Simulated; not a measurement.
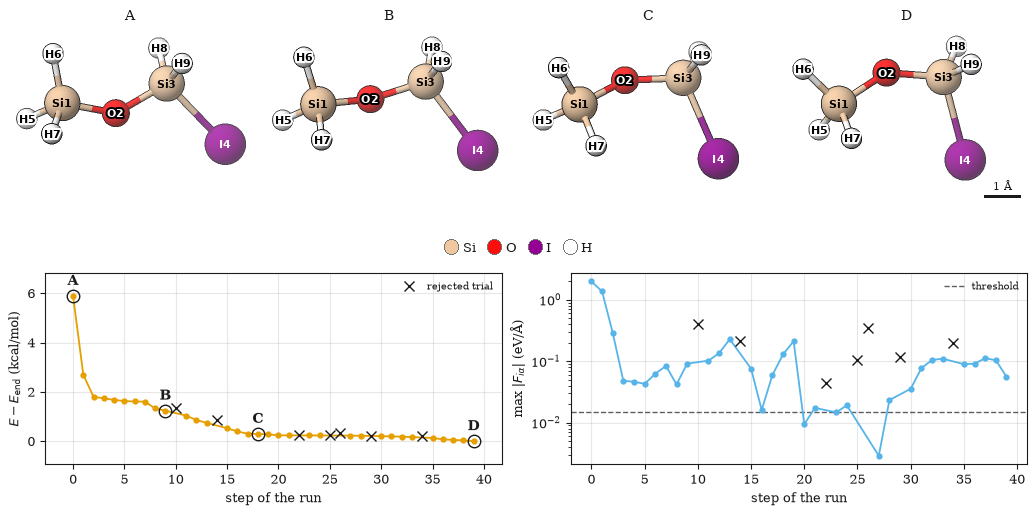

Frames of a relaxation of Si2H5OI, marked on the history of the run. The picture is a ball-and-stick view, seen at a tilt.

The run was meant to prepare an end point of a later path (torsion) calculation, from a guessed geometry; whether the relaxed structure still is that end point isn't judged here.

All numbers below come from an electronic-structure code, RKS r2SCAN/def2-mTZVP. Settings: no spin polarisation; force threshold 0.015 eV/Å; at most 40 steps.

**Describe the path.**

The relaxation stopped without meeting its thresholds, so the last structure isn't shown to be converged. It used up its limit of 40 steps. The largest moves after the best rigid fit, 1.15 Å, are those of O2 and I4. Largest moves by element: O 1.15 Å, I 1.15 Å, H 0.88 Å, Si 0.18 Å. Near-neighbour distances that change, for instance: Si3–H9 1.425 → 1.481 Å, Si3–H8 1.424 → 1.478 Å, Si1–O2 1.610 → 1.657 Å, Si1–H5 1.527 → 1.487 Å. Among the angles between lasting bonds that change: O2–Si1–H6 114.4° → 107.0°, O2–Si3–I4 105.7° → 110.7°, H5–Si1–H7 105.9° → 109.7°. Among other motions, groups turn about Si1–O2 by about 160°, O2–Si3 by about 155°. Over 32 accepted moves (39 points after the start) the energy falls by 5.89 kcal/mol. Largest force component: 2 eV/Å at the start, 0.056 eV/Å at the end. The line search rejected the trial steps at points 10, 14, 22, 25, 26, 29, 34 of the run, counted from 0. The forces were under the threshold at step 20 (counted from 0), but the run went on from there. From step 0 to 9: O2 moves most (0.48 Å), energy −4.65 kcal/mol. From step 9 to 18: I4 moves most (0.68 Å), energy −0.94 kcal/mol. From step 18 to 39: H5 moves most (0.58 Å), energy −0.29 kcal/mol.

```csv
step,"E − E(0), kcal/mol","largest force component, eV/Å",note
0,0.00,1.9799,
1,-3.20,1.3650,
2,-4.09,0.2899,
3,-4.15,0.0478,
4,-4.21,0.0462,
5,-4.26,0.0428,
6,-4.28,0.0621,
7,-4.29,0.0839,
8,-4.56,0.0418,
9,-4.65,0.0911,
10,-4.56,0.4007,rejected
12,-5.03,0.1352,
13,-5.15,0.2274,
15,-5.37,0.0755,
16,-5.49,0.0160,
18,-5.60,0.1285,
19,-5.61,0.2110,
21,-5.65,0.0174,
22,-5.65,0.0443,rejected
24,-5.66,0.0191,
25,-5.63,0.1063,rejected
27,-5.66,0.0029,
28,-5.67,0.0232,
30,-5.68,0.0355,
31,-5.70,0.0765,
33,-5.72,0.1096,
34,-5.69,0.1992,rejected
36,-5.81,0.0911,
37,-5.83,0.1115,
39,-5.89,0.0557,
```

Timing: the r2SCAN/def2-mTZVP relaxation behind this (9 atoms in its input) lasted 1.9 min of wall time on 2 threads of Intel Xeon Platinum 8488C (Sapphire Rapids), with a peak memory of 0.21 GiB. Launch command: `dft run input.yaml --threads 2 --pin off --max-ram 3072MiB --backend cpu --events-out ev --progress --plain --runs-dir out`. The host was shared, and the program was a development build.
